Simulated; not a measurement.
# GaN (model cell, started as NiAs type): following an unstable mode, part 2 of 3

Which phase does GaN (model cell, started as NiAs type) fall into along its unstable mode, and how much energy does it gain?

DFT PBEsol, scalar-relativistic, plane waves, PAW; PAW set soft_1.

So far, highest frequency on the path or at a solved wavevector (cm⁻¹): step 2 (response at finite wavevector) 630. Also lowest frequency on the path (cm⁻¹): step 2 -19.7.

The structure was built from a prototype and need not be the compound's stable phase.

## Step 6: Relaxation from the frozen mode

Starting from the lowest point found, all atoms and the cell are let go, so that strain and other modes of the same symmetry can join in.

Input file input.yaml:

```yaml
crystal:
  lattice:
    - [2.9690603486, 0.0, 0.0]
    - [-1.4845301743, 2.5712816873, 0.0]
    - [0.0, 0.0, 5.0411260807]
  atoms:
    - { symbol: Ga, position: [0.0269445517, 0.0, 0.0] }
    - { symbol: Ga, position: [-0.0269445517, 0.0, 0.5] }
    - { symbol: "N", position: [0.3333333333, 0.6666666667, 0.25] }
    - { symbol: "N", position: [0.6666666667, 0.3333333333, 0.75] }
kpoints:
  mp_grid: { grid: [12, 12, 8] }
hamiltonian:
  xc: pbesol
  pseudopotentials: { kind: paw, paw: { folder: soft_1 }, xc_functional: pbe }
scf:
  occupations: { method: fixed }
output:
  forces: true
  stress: true
  eigenvalues: true
relax:
  adjacent_minimum: "off"
  f_tol: 0.002
  max_steps: 120
  cell: { stress_tol: 0.03 }
```

Started as:

```sh
$ dft run input.yaml --threads 4 --pin off --max-ram 10240MiB --backend cpu --events-out ev --progress --plain --runs-dir out
```

Numbers of over 12 decimals in the logs are rounded to 6 here.

The log of the run:

```text
[...]
Crystal: 4 atoms, lattice volume = 38.485 Å³
Basis set: ecut = 420 eV, 737 PW (Γ), exchange–correlation on 40×40×72 points (8 copies of the dense FFT grid, shifted against one another)
Bands: 22, of which v1, the nominal top of the filled ones, is band 18 counted from 1 (17 counted from 0)
Symmetry: 4 space group operations
[...]
k-points: 215 of 1152 (time reversal used)
[...]
SCF iter   1: F=—  HF=-8244.206186 eV  |F-HF|=—  |Δ(HF+E_count)|=         —  Δρ=1.07e-1  dr2=2.86e0  ethr=3.10e-3  ⟨swp⟩=4.0  Hψ=16590  notcnv=0  defer=92
[...]
SCF iter   8: F=-8243.435735 eV  HF=-8243.435735 eV  |F-HF|=1.09e-11  |Δ(HF+E_count)|=   8.35e-9  Δρ=7.63e-7  dr2=1.04e-10  ethr=1.55e-10  ⟨swp⟩=2.0  Hψ=16522  notcnv=0
SCF 1 converged in 8 iterations: F = -8243.435735 eV  dr2 = 1.04e-10
[...]
relax step   1: F+E_penalty+E_count = -8243.43573541 eV  Δ(F+E_penalty+E_count) = +0.000e0 eV  max|allowed force component| = 6.001e-2 eV/Å  Δτ_max = 0.0000 Å  P = +0.495 GPa  Ω = 38.485 Å³  (8 SCF iters, dr2 threshold 1.00e-7 eV, accepted)
Crystal: 4 atoms, lattice volume = 38.552 Å³
[...]
iter 1 solved again at ethr=1.74e-7 eV; its pass at ethr=3.10e-3 eV (dr2=6.27e-5 eV) is discarded
[...]
SCF iter   4: F=-8243.436032 eV  HF=-8243.436032 eV  |F-HF|=1.37e-7  |Δ(HF+E_count)|=   1.60e-7  Δρ=3.65e-5  dr2=2.00e-7  ethr=1.11e-9  ⟨swp⟩=6.2  Hψ=22306  notcnv=0
SCF 2 converged in 4 iterations: F = -8243.436032 eV  dr2 = 2.00e-7
relax step   2: F+E_penalty+E_count = -8243.43603150 eV  Δ(F+E_penalty+E_count) = -2.961e-4 eV  max|allowed force component| = 5.321e-2 eV/Å  Δτ_max = 0.0013 Å  P = +0.160 GPa  Ω = 38.552 Å³  energy of the carried Pulay correction = -1.376e-4 eV  (4 SCF iters, dr2 threshold 4.00e-7 eV, accepted)
Crystal: 4 atoms, lattice volume = 38.584 Å³
Basis set: ecut = 420 eV, 741 PW (Γ), exchange–correlation on 40×40×72 points (8 copies of the dense FFT grid, shifted against one another)
[...]
SCF iter   4: F=-8243.436381 eV  HF=-8243.436381 eV  |F-HF|=3.15e-8  |Δ(HF+E_count)|=   7.04e-7  Δρ=1.83e-5  dr2=6.68e-8  ethr=1.11e-9  ⟨swp⟩=5.2  Hψ=23323  notcnv=0
SCF 3 converged in 4 iterations: F = -8243.436381 eV  dr2 = 6.68e-8
relax step   3: F+E_penalty+E_count = -8243.43638078 eV  Δ(F+E_penalty+E_count) = -3.493e-4 eV  max|allowed force component| = 3.253e-2 eV/Å  Δτ_max = 0.0032 Å  P = -0.013 GPa  Ω = 38.584 Å³  energy of the carried Pulay correction = -2.028e-4 eV  (4 SCF iters, dr2 threshold 4.00e-7 eV, accepted)
[... from here on, the SCF cycles and remarks between the steps are left out ...]
relax step   4: F+E_penalty+E_count = -8243.43783224 eV  Δ(F+E_penalty+E_count) = -1.451e-3 eV  max|allowed force component| = 3.588e-2 eV/Å  Δτ_max = 0.0206 Å  P = +0.019 GPa  Ω = 38.630 Å³  energy of the carried Pulay correction = -2.973e-4 eV  (5 SCF iters, dr2 threshold 3.43e-7 eV, accepted)
relax step   5: F+E_penalty+E_count = -8243.44037968 eV  Δ(F+E_penalty+E_count) = -2.547e-3 eV  max|allowed force component| = 9.575e-2 eV/Å  Δτ_max = 0.0260 Å  P = -0.065 GPa  Ω = 38.745 Å³  energy of the carried Pulay correction = -5.329e-4 eV  (7 SCF iters, dr2 threshold 8.05e-8 eV, accepted)
relax step   6: F+E_penalty+E_count = -8243.44150744 eV  Δ(F+E_penalty+E_count) = -1.128e-3 eV  max|allowed force component| = 8.961e-2 eV/Å  Δτ_max = 0.0056 Å  P = -0.046 GPa  Ω = 38.756 Å³  energy of the carried Pulay correction = -5.562e-4 eV  (5 SCF iters, dr2 threshold 4.00e-7 eV, accepted)
relax step   7: F+E_penalty+E_count = -8243.45318936 eV  Δ(F+E_penalty+E_count) = -1.168e-2 eV  max|allowed force component| = 1.989e-1 eV/Å  Δτ_max = 0.0740 Å  P = +0.814 GPa  Ω = 38.925 Å³  energy of the carried Pulay correction = -9.012e-4 eV  (7 SCF iters, dr2 threshold 4.00e-7 eV, accepted)
relax step   8: F+E_penalty+E_count = -8243.49476570 eV  Δ(F+E_penalty+E_count) = -4.158e-2 eV  max|allowed force component| = 9.917e-1 eV/Å  Δτ_max = 0.1953 Å  P = +5.131 GPa  Ω = 39.583 Å³  energy of the carried Pulay correction = -2.232e-3 eV  (7 SCF iters, dr2 threshold 4.00e-7 eV, accepted)
relax step   9: F+E_penalty+E_count = -8243.69360839 eV  Δ(F+E_penalty+E_count) = -1.988e-1 eV  max|allowed force component| = 1.766e0 eV/Å  Δτ_max = 0.1941 Å  P = +7.949 GPa  Ω = 40.774 Å³  energy of the carried Pulay correction = -4.584e-3 eV  (7 SCF iters, dr2 threshold 4.00e-7 eV, accepted)
relax step  10: F+E_penalty+E_count = -8243.67263679 eV  Δ(F+E_penalty+E_count) = +2.097e-2 eV  max|allowed force component| = 4.546e-1 eV/Å  Δτ_max = 0.1958 Å  P = +2.043 GPa  Ω = 40.092 Å³  energy of the carried Pulay correction = -3.246e-3 eV  (7 SCF iters, dr2 threshold 4.00e-7 eV, rejected (line search))
relax step  11: F+E_penalty+E_count = -8244.02998921 eV  Δ(F+E_penalty+E_count) = -3.364e-1 eV  max|allowed force component| = 1.106e0 eV/Å  Δτ_max = 0.0718 Å  P = +2.708 GPa  Ω = 41.487 Å³  energy of the carried Pulay correction = -5.959e-3 eV  (10 SCF iters, accepted)
relax step  12: F+E_penalty+E_count = -8244.27331705 eV  Δ(F+E_penalty+E_count) = -2.433e-1 eV  max|allowed force component| = 1.011e0 eV/Å  Δτ_max = 0.0530 Å  P = +3.382 GPa  Ω = 41.753 Å³  energy of the carried Pulay correction = -6.464e-3 eV  (7 SCF iters, dr2 threshold 4.00e-7 eV, accepted)
relax step  13: F+E_penalty+E_count = -8244.56860393 eV  Δ(F+E_penalty+E_count) = -2.953e-1 eV  max|allowed force component| = 4.684e-1 eV/Å  Δτ_max = 0.0714 Å  P = +3.831 GPa  Ω = 42.025 Å³  energy of the carried Pulay correction = -6.979e-3 eV  (6 SCF iters, dr2 threshold 4.00e-7 eV, accepted)
relax step  14: F+E_penalty+E_count = -8244.79932568 eV  Δ(F+E_penalty+E_count) = -2.307e-1 eV  max|allowed force component| = 3.122e-1 eV/Å  Δτ_max = 0.0360 Å  P = +2.736 GPa  Ω = 42.661 Å³  energy of the carried Pulay correction = -8.169e-3 eV  (7 SCF iters, dr2 threshold 4.00e-7 eV, accepted)
relax step  15: F+E_penalty+E_count = -8244.93787051 eV  Δ(F+E_penalty+E_count) = -1.385e-1 eV  max|allowed force component| = 8.894e-2 eV/Å  Δτ_max = 0.0378 Å  P = +1.131 GPa  Ω = 43.159 Å³  energy of the carried Pulay correction = -9.087e-3 eV  (7 SCF iters, dr2 threshold 4.00e-7 eV, accepted)
relax step  16: F+E_penalty+E_count = -8244.97484801 eV  Δ(F+E_penalty+E_count) = -3.698e-2 eV  max|allowed force component| = 1.185e-2 eV/Å  Δτ_max = 0.0087 Å  P = -0.784 GPa  Ω = 43.447 Å³  energy of the carried Pulay correction = -9.614e-3 eV  (6 SCF iters, dr2 threshold 4.00e-7 eV, accepted)
relax step  17: F+E_penalty+E_count = -8244.97614912 eV  Δ(F+E_penalty+E_count) = -1.301e-3 eV  max|allowed force component| = 4.578e-4 eV/Å  Δτ_max = 0.0013 Å  P = +0.277 GPa  Ω = 43.279 Å³  energy of the carried Pulay correction = -9.307e-3 eV  (5 SCF iters, dr2 threshold 4.00e-7 eV, accepted)
relax step  18: F+E_penalty+E_count = -8244.97610474 eV  Δ(F+E_penalty+E_count) = +4.438e-5 eV  max|allowed force component| = 3.973e-4 eV/Å  Δτ_max = 0.0000 Å  P = +0.009 GPa  Ω = 43.326 Å³  energy of the carried Pulay correction = -9.394e-3 eV  (4 SCF iters, dr2 threshold 2.10e-7 eV, accepted)
relax step  19: F+E_penalty+E_count = -8245.26341425 eV  Δ(F+E_penalty+E_count) = -2.873e-1 eV  max|allowed force component| = 4.015e-4 eV/Å  Δτ_max = 0.0000 Å  P = +6.277 GPa  Ω = 43.326 Å³  stress off target by 1.66e1 GPa  SCF on the basis re-selected at this cell (its energy is not comparable with the rows above)  (10 SCF iters)
relax step  20: F+E_penalty+E_count = -8245.41282396 eV  Δ(F+E_penalty+E_count) = -1.494e-1 eV  max|allowed force component| = 1.327e-3 eV/Å  Δτ_max = 0.0001 Å  P = +5.109 GPa  Ω = 43.875 Å³  energy of the carried Pulay correction = -1.190e-3 eV  (6 SCF iters, dr2 threshold 4.00e-7 eV, accepted)
relax step  21: F+E_penalty+E_count = -8245.52798597 eV  Δ(F+E_penalty+E_count) = -1.152e-1 eV  max|allowed force component| = 1.746e-3 eV/Å  Δτ_max = 0.0001 Å  P = +2.458 GPa  Ω = 44.636 Å³  energy of the carried Pulay correction = -2.758e-3 eV  (6 SCF iters, dr2 threshold 4.00e-7 eV, accepted)
relax step  22: F+E_penalty+E_count = -8245.60460091 eV  Δ(F+E_penalty+E_count) = -7.661e-2 eV  max|allowed force component| = 9.667e-4 eV/Å  Δτ_max = 0.0002 Å  P = +1.230 GPa  Ω = 45.014 Å³  energy of the carried Pulay correction = -3.608e-3 eV  (6 SCF iters, dr2 threshold 4.00e-7 eV, accepted)
relax step  23: F+E_penalty+E_count = -8245.63472489 eV  Δ(F+E_penalty+E_count) = -3.012e-2 eV  max|allowed force component| = 9.357e-5 eV/Å  Δτ_max = 0.0001 Å  P = -0.129 GPa  Ω = 45.306 Å³  energy of the carried Pulay correction = -4.302e-3 eV  (6 SCF iters, dr2 threshold 4.00e-7 eV, accepted)
relax step  24: F+E_penalty+E_count = -8245.63484058 eV  Δ(F+E_penalty+E_count) = -1.157e-4 eV  max|allowed force component| = 1.946e-4 eV/Å  Δτ_max = 0.0000 Å  P = -0.017 GPa  Ω = 45.277 Å³  energy of the carried Pulay correction = -4.255e-3 eV  (4 SCF iters, dr2 threshold 1.27e-7 eV, accepted)
relax step  25: F+E_penalty+E_count = -8245.67122901 eV  Δ(F+E_penalty+E_count) = -3.639e-2 eV  max|allowed force component| = 1.946e-4 eV/Å  Δτ_max = 0.0000 Å  P = +0.950 GPa  Ω = 45.277 Å³  stress off target by 2.56e0 GPa  SCF on the basis re-selected at this cell (its energy is not comparable with the rows above)  (8 SCF iters)
relax step  26: F+E_penalty+E_count = -8245.67607920 eV  Δ(F+E_penalty+E_count) = -4.850e-3 eV  max|allowed force component| = 5.573e-4 eV/Å  Δτ_max = 0.0001 Å  P = +0.041 GPa  Ω = 45.500 Å³  energy of the carried Pulay correction = -4.336e-4 eV  (5 SCF iters, dr2 threshold 4.00e-7 eV, accepted)
relax step  27: F+E_penalty+E_count = -8245.67614240 eV  Δ(F+E_penalty+E_count) = -6.320e-5 eV  max|allowed force component| = 6.101e-4 eV/Å  Δτ_max = 0.0002 Å  P = +0.005 GPa  Ω = 45.509 Å³  energy of the carried Pulay correction = -4.511e-4 eV  (4 SCF iters, dr2 threshold 1.64e-7 eV, accepted)
relax step  28: F+E_penalty+E_count = -8245.67671671 eV  Δ(F+E_penalty+E_count) = -5.743e-4 eV  max|allowed force component| = 6.081e-4 eV/Å  Δτ_max = 0.0000 Å  P = +0.010 GPa  Ω = 45.509 Å³  stress off target by 5.10e-2 GPa  SCF on the basis re-selected at this cell (its energy is not comparable with the rows above)  (6 SCF iters)
relax step  29: F+E_penalty+E_count = -8245.67671541 eV  Δ(F+E_penalty+E_count) = +1.301e-6 eV  max|allowed force component| = 1.259e-5 eV/Å  Δτ_max = 0.0001 Å  P = +0.000 GPa  Ω = 45.511 Å³  energy of the carried Pulay correction = -4.324e-6 eV  (4 SCF iters, dr2 threshold 6.51e-9 eV, accepted)
relax step  30: F+E_penalty+E_count = -8245.67671518 eV  Δ(F+E_penalty+E_count) = +2.233e-7 eV  max|allowed force component| = 1.966e-5 eV/Å  Δτ_max = 0.0000 Å  P = +0.000 GPa  Ω = 45.511 Å³  energy of the carried Pulay correction = -4.549e-6 eV  (4 SCF iters, accepted)
[...]
SCF iter   1: F=—  HF=-8245.676716 eV  |F-HF|=—  |Δ(HF+E_count)|=         —  Δρ=1.16e-6  dr2=6.18e-11  ethr=2.20e-8  ⟨swp⟩=3.0  Hψ=30879  notcnv=0  defer=327
eigensolver tolerance schedule: the retry pair's looser diagonalisation over-reported the residual by 128378.01 of it (diagonalisation noise at 10.36 of the residual, at the tolerance the schedule requests for it); recorded, not acted on — ethr = c·dr2/N_el stays at c = 1.0e-1
SCF iter   2: F=—  HF=-8245.676722 eV  |F-HF|=—  |Δ(HF+E_count)|=   5.09e-6  Δρ=6.79e-7  dr2=3.10e-11  ethr=1.00e-12  ⟨swp⟩=2.5  Hψ=8781  notcnv=0  defer=32
[...]
SCF iter   4: F=-8245.676722 eV  HF=-8245.676722 eV  |F-HF|=1.82e-12  |Δ(HF+E_count)|=  5.46e-12  Δρ=4.03e-8  dr2=1.45e-13  ethr=1.00e-12  ⟨swp⟩=5.0  Hψ=18940  notcnv=0
SCF 31 converged in 4 iterations: F = -8245.676722 eV  dr2 = 1.45e-13
relax step  31: F+E_penalty+E_count = -8245.67672151 eV  Δ(F+E_penalty+E_count) = -6.326e-6 eV  max|allowed force component| = 1.931e-5 eV/Å  Δτ_max = 0.0000 Å  P = -0.000 GPa  Ω = 45.511 Å³  stress off target by 1.14e-3 GPa  SCF on the basis re-selected at this cell (its energy is not comparable with the rows above)  (4 SCF iters)
[...]
SCF converged after 4 iterations
Free energy (F): -8245.676722 eV
[...]
Internal energy: -8245.676722 eV  (E = F + TS)
E sigma→0 (E₀):  -8245.676722 eV
Fermi energy:    9.585624 eV
[...]
--- Forces (eV/Å), atoms counted from 1 ---
  atom   1  Ga     0.00001931     0.00000000     0.00000000
  atom   2  Ga    -0.00001931     0.00000000     0.00000000
  atom   3  N     -0.00000000    -0.00001818     0.00000000
  atom   4  N     -0.00000000     0.00001818     0.00000000
  max |Σ_I F_I| component: 1.67e-16 eV/Å
--- Stress (GPa, compression-positive) ---
        0.001143       0.000000       0.000000
        0.000000      -0.000433       0.000000
        0.000000       0.000000      -0.000713
  P = ⅓ Tr σ = -0.0000 GPa (-0.000 kbar)
--- Band table (eV; the first three rows and the last of 215) ---
  k-point 0: bands = [... 14 lower, 6.8341, 9.5856, 9.5856, 9.5856, 11.2896, 12.8084, 16.1779, 19.8305]
  k-point 1: bands = [... 14 lower, 6.9218, 9.0390, 9.4551, 9.4551, 11.8533, 12.9573, 16.2368, 19.4648]
  k-point 2: bands = [... 14 lower, 7.1767, 8.0945, 9.0990, 9.0991, 12.8100, 13.3677, 16.3889, 18.6166]
  k-point 214: bands = [... 14 lower, 6.2555, 6.2555, 8.5389, 8.5389, 16.0407, 16.0407, 16.9993, 16.9993]
--- Relaxed structure (27 steps of the walk, 26 accepted, 4 SCFs on fresh bases) ---
  F+E_penalty+E_count = -8245.67672151 eV   max|allowed force component| = 1.931e-5 eV/Å   (the final SCF, on the basis selected at the relaxed cell)
  cell:  # Å, volume = 45.5111 Å³
    - [4.498269, 0.0, 0.0]
    - [-2.249135, 2.249163, 0.0]
    - [0.0, 0.0, 4.498324]
  atoms:
    - { symbol: Ga, position: [0.249999, 0, 0] }
    - { symbol: Ga, position: [-0.249999, 0, 0.500000] }
    - { symbol: N, position: [0.250001, 0.500001, 0.250000] }
    - { symbol: N, position: [0.749999, 0.499999, 0.750000] }
```

The job ended after 1.8 min (4 threads of AMD EPYC 7R13 (Zen 3), shared host; peak memory 0.61 GiB).

Step by step (22 of 31):

```tsv
step	energy less that of the first step (eV)	largest force component (eV/Å)	pressure (GPa)	volume (Å³)
1	0.0000	0.0600	0.50	38.49
2	-0.0003	0.0532	0.16	38.55
4	-0.0021	0.0359	0.02	38.63
5	-0.0046	0.0958	-0.07	38.74
7	-0.0175	0.1989	0.81	38.92
8	-0.0590	0.9917	5.13	39.58
10	-0.2369	0.4546	2.04	40.09
11	-0.5943	1.1061	2.71	41.49
12	-0.8376	1.0111	3.38	41.75
14	-1.3636	0.3122	2.74	42.66
15	-1.5021	0.0889	1.13	43.16
17	-1.5404	0.0005	0.28	43.28
18	-1.5404	0.0004	0.01	43.33
20	-1.9771	0.0013	5.11	43.88
21	-2.0923	0.0017	2.46	44.64
22	-2.1689	0.0010	1.23	45.01
24	-2.1991	0.0002	-0.02	45.28
25*	-2.2355	0.0002	0.95	45.28
27	-2.2404	0.0006	0.00	45.51
28*	-2.2410	0.0006	0.01	45.51
30	-2.2410	0.0000	0.00	45.51
31*	-2.2410	0.0000	0.00	45.51
```

Relaxation steps marked * repeat the geometry before them on a plane-wave basis chosen anew for their cell, so energy and pressure can jump there. Other such steps can lie between the rows shown. Relaxation step 10 was tried and not accepted.

The run keeps the 4 symmetry operations that it works with, so distortions that break them were not tested.

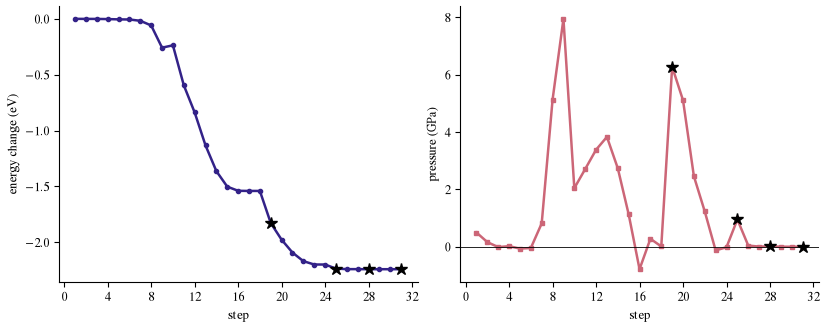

Energy and pressure along the relaxation. Stars mark steps on a basis chosen anew.

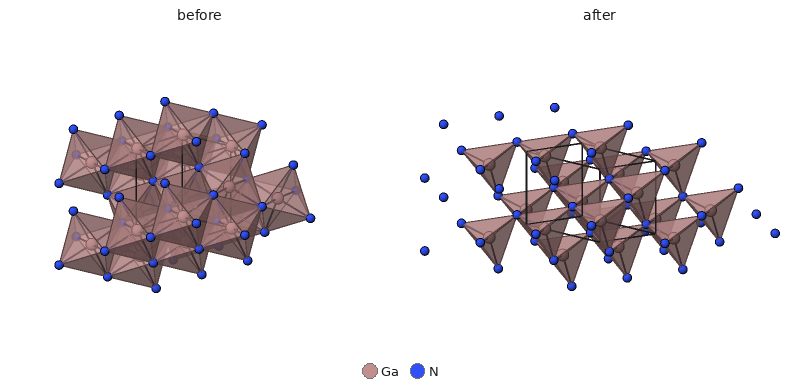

The structure before and after the relaxation, drawn at the same scale. Bonds to atoms that aren't drawn are left out.

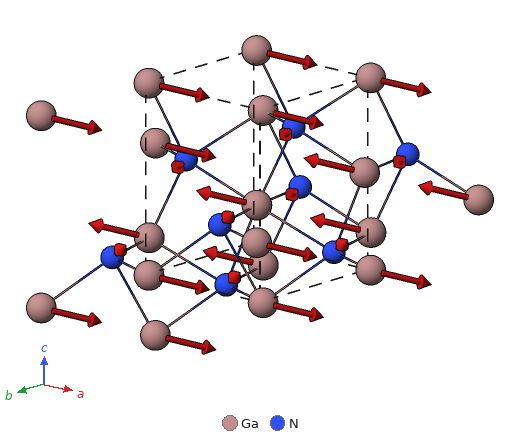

Displacements in the relaxation, exaggerated, measured against the changing cell; the longest in the cell stands for 1.00 Å. Bonds to atoms that aren't drawn are left out. 2×2×1 cells are drawn. Some periodic images of atoms are drawn too.

```tsv
cell as run	before	after	change
a (Å)	2.969	4.498	+51.5 %
b (Å)	2.969	3.181	+7.1 %
c (Å)	5.041	4.498	-10.8 %
γ (°)	120.00	135.00	+12.5 %
volume (Å³/atom)	9.62	11.38	+18.3 %
```

The atoms that moved most (Å, as changes of fractional coordinates times the final cell):

```tsv
atom	dx	dy	dz	length
Ga1	1.003	0.000	0.000	1.003
Ga2	-1.003	0.000	0.000	1.003
N4	0.000	0.375	0.000	0.375
N3	0.000	-0.375	0.000	0.375
```

Final coordinates:

```
Ga N
1.0
     4.49827    0.00000    0.00000
    -2.24913    2.24916    0.00000
     0.00000    0.00000    4.49832
Ga N
2 2
Direct
  0.25000 0.00000 0.00000
  0.75000 0.00000 0.50000
  0.25000 0.50000 0.25000
  0.75000 0.50000 0.75000
```

This step gave:

| Property | Result |
| --- | --- |
| pressure | -1.13e-6 GPa |
| gap on the k-mesh | 1.704 eV |
| volume per atom | 11.38 Å³ |

The distorted start has space group C222_1; the relaxation ends in F-43m.

## Step 7: The new phase in its own primitive cell

The relaxed structure is symmetrised, reduced to its primitive cell and relaxed tightly, as its phonons need.

System of this step: GaN (model cell, started as NiAs type). It takes space group F-43m (No. 216, cubic). Conventional cell: a = 4.498 Å, b = 4.498 Å, c = 4.498 Å, α = 90.00°, β = 90.00°, γ = 90.00°. Ga has 4 N at 1.95 Å nearest. Nearest to N lie 4 Ga at 1.95 Å. Farther neighbours and most contacts between anions are not listed.

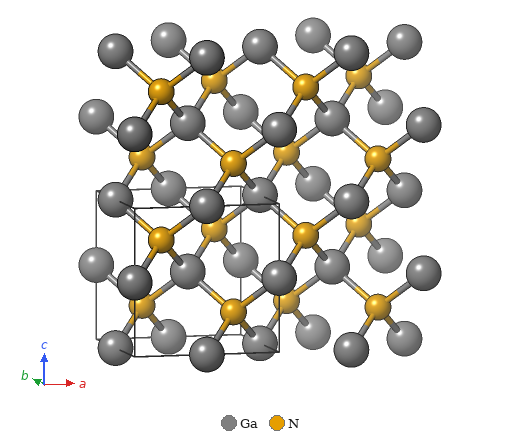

The cell of this step (gallium grey, nitrogen orange). 2×1×2 conventional cells are drawn. Some periodic images of atoms are drawn too.

input.yaml, the sections that differ from step 6:

```yaml
crystal:
  lattice:
    - [0.0, 2.2491534043, 2.2491534043]
    - [2.2491534043, 0.0, 2.2491534043]
    - [2.2491534043, 2.2491534043, 0.0]
  atoms:
    - { symbol: Ga, position: [0.5, 0.5, 0.5] }
    - { symbol: "N", position: [0.25, 0.25, 0.25] }
kpoints:
  mp_grid: { grid: [12, 12, 12] }
relax:
  adjacent_minimum: "off"
  f_tol: 0.001
  max_steps: 60
  cell: { stress_tol: 0.01 }
# hamiltonian, scf, output: as in step 6
```

The log of the run:

```text
[...]
Crystal: 2 atoms, lattice volume = 22.756 Å³
Basis set: ecut = 420 eV, 459 PW (Γ), exchange–correlation on 48×48×48 points (8 copies of the dense FFT grid, shifted against one another)
Bands: 13, of which v1, the nominal top of the filled ones, is band 9 counted from 1 (8 counted from 0)
Symmetry: 24 space group operations
[...]
k-points: 72 of 1728 (time reversal used)
[...]
k-point 71: bands = [... 5 lower, -1.5555, 3.8221, 5.8169, 5.8642, 15.7110, 17.9959, 19.8005, 20.5428]
--- Relaxed structure (1 steps of the walk, 1 accepted, 1 SCFs on fresh bases) ---
[...]
cell:  # Å, volume = 22.7555 Å³
    - [0.0, 2.2491534043, 2.2491534043]
    - [2.2491534043, 0.0, 2.2491534043]
    - [2.2491534043, 2.2491534043, 0.0]
  atoms:
    - { symbol: Ga, position: [0.5, 0.5, 0.5] }
    - { symbol: N, position: [0.25, 0.25, 0.25] }
[key lines of the parts left out:]
SCF converged after 6 iterations
Free energy (F): -4122.838340 eV
Fermi energy:    9.585605 eV
P = ⅓ Tr σ = -0.0008 GPa (-0.008 kbar)
```

It took 1.3 s on 4 threads; peak memory 0.38 GiB.

Little changed from the start: no atom moved by 0.005 Å and no cell edge by 0.1 %.

Numbers from this step:

```yaml
pressure: -8.14e-4 GPa
direct_gap_on_mesh: 1.704 eV
```

The forces vanish by symmetry and the pressure is -0.001 GPa, within the tolerances set. The cell now holds 11.38 Å³/atom.

[end of part 2 of 3]

[Logs are printed without paths, hosts, clocks, repeated set-up lines and the standing remarks that a program may print on its own settings, such as how far it seeks lower states.]

[Hosts, paths, dates, database ids (printed as entryN), source tags and the programs' standing remarks are cut or masked in the printed files.]
